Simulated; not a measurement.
# Layer-resolved density of states of 1T-BiTeBr bilayer

The density of states of 1T-BiTeBr bilayer, projected onto the atoms of each layer (r²SCAN-D4, 12 × 12 k-points in the plane). Symbols along the top name the layers, the dashed line is the valence edge. The brightest or darkest 1 % of values share one colour.

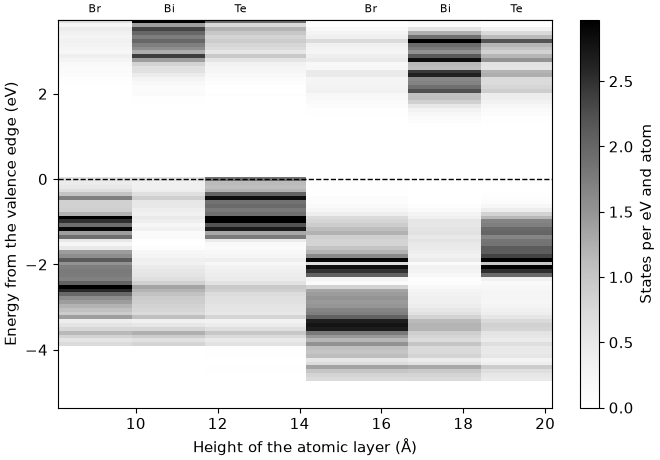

On this mesh of k-points the gap is 1.18 eV, and no layer has states in it. In the top 1 eV of the valence band the Te layer at 12.6 Å has the most states per atom (2.07 per eV), in the lowest 1 eV of the conduction band the Bi layer at 17.6 Å (0.70). Only some of the empty bands were computed, so the map stops below the last of them and may lack states near its top. Spin–orbit coupling is left out. Whether such a sheet can be made isn't tested here.

Cost of the run (SCF, bands and DOS, r2SCAN-D4, BiTeBr, 6 atoms, k-mesh 12×12×1, cutoff 500 eV): 44 s of wall time on 4 threads of Intel Xeon Platinum 8488C (Sapphire Rapids), shared host.
